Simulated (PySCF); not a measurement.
# Tl²⁺: atomic calculation

Tl²⁺, configuration 1s2 2s2 2p6 3s2 3p6 3d10 4s2 4p6 4d10 4f14 5s2 5p6 5d9 6s1 6p1, multiplicity 4. Computed at this level: unrestricted r2SCANh, x2c-TZVPPall plus 1 even-tempered diffuse shell per l, spin-free X2C-1e, Gaussian nucleus (PySCF).

## Input file
```python
from pyscf import gto, scf, dft, mp, cc
import basis_set_exchange as bse
mol = gto.M(atom="Tl 0 0 0", charge=2, spin=3, symmetry="D2h",
            basis=gto.basis.parse(bse.get_basis("x2c-TZVPPall", elements=["Tl"], fmt="nwchem", augment_diffuse=1)),
            nucmod="G")
mf = dft.UKS(mol, xc="HYB_MGGA_XC_R2SCANH").sfx2c1e()
mf.irrep_nelec = {'Ag': (12, 10), 'B1g': (3, 3), 'B2g': (3, 3), 'B3g': (3, 3), 'Au': (1, 1), 'B1u': (7, 6), 'B2u': (6, 6), 'B3u': (6, 6)}
mf.kernel()
```

The script is an equivalent of what the driver set up; the driver started from orbitals of its own, so the log can be shorter than this script's would be, and it computed the properties (radii, ⟨L²⟩, response) afterwards. It held the occupations shell by shell, which the script's counts by irreducible representation don't always enforce.

Hardware: 1 CPU thread, shared host.

## Output (extracts)
```
damping factor = 0
level_shift factor = 0
DIIS = <class 'pyscf.scf.diis.CDIIS'>
diis_start_cycle = 1
diis_space = 10
diis_damp = 0
SCF conv_tol = 1e-09
SCF conv_tol_grad = None
number electrons alpha = 41  beta = 38
XC functionals = HYB_MGGA_XC_R2SCANH
    M. Bursch, H. Neugebauer, S. Ehlert, and S. Grimme.,  J. Chem. Phys. 156, 134105 (2022)
cycle= 1 E= -20247.8142065234  delta_E= -0.0165  |g|= 0.0761  |ddm|= 0.397
cycle= 2 E= -20247.8143781154  delta_E= -0.000172  |g|= 0.0453  |ddm|= 0.0824
cycle= 3 E= -20247.8145702759  delta_E= -0.000192  |g|= 0.00682  |ddm|= 0.0315
cycle= 4 E= -20247.8145776686  delta_E= -7.39e-06  |g|= 0.000234  |ddm|= 0.00698
cycle= 5 E= -20247.8145776905  delta_E= -2.19e-08  |g|= 2e-05  |ddm|= 0.000451
cycle= 6 E= -20247.8145776907  delta_E= -1.49e-10  |g|= 1.3e-06  |ddm|= 5.27e-05
converged SCF energy = -20247.8145776907  <S^2> = 3.7520134  2S+1 = 4.0010066
```

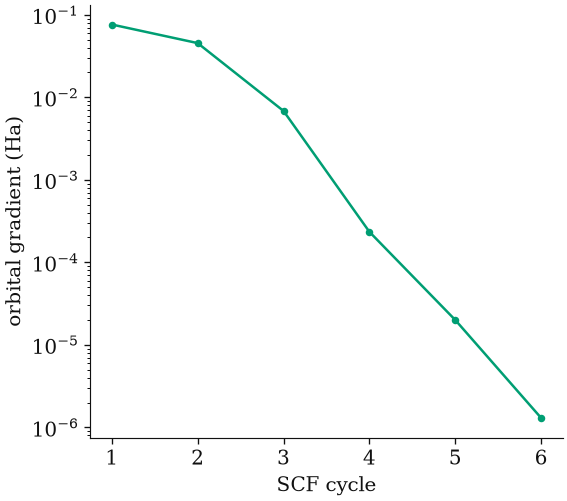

Figure 1. Convergence: orbital gradient against the SCF cycle. The residual falls at every step. It goes from 0.076 to 1.3×10⁻⁶ in 6 steps.

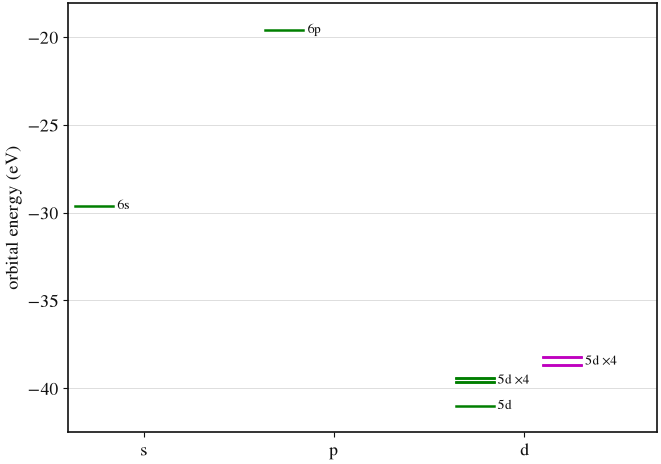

Figure 2. Orbital energies of the mean field, from the top down to −41.0 eV, by angular momentum, α spin at the left of each column and β at the right; ×n counts the orbitals under one label. Empty levels that the record names by l alone aren't drawn. The highest filled orbital is 6p α at −19.6 eV, the lowest empty one d β at −35.4 eV.

## Summary

```
      quantity                   value
       outcome               converged
  total energy     −20247.8146 hartree
          ⟨S²⟩                   3.752
          ⟨L²⟩                    8.01
SCF iterations                       6
      CPU time  12 s (integrals apart)
```

## Notes

This is not the ground configuration of the species. ⟨L²⟩ departs from that of the intended term, so the determinant mixes terms.
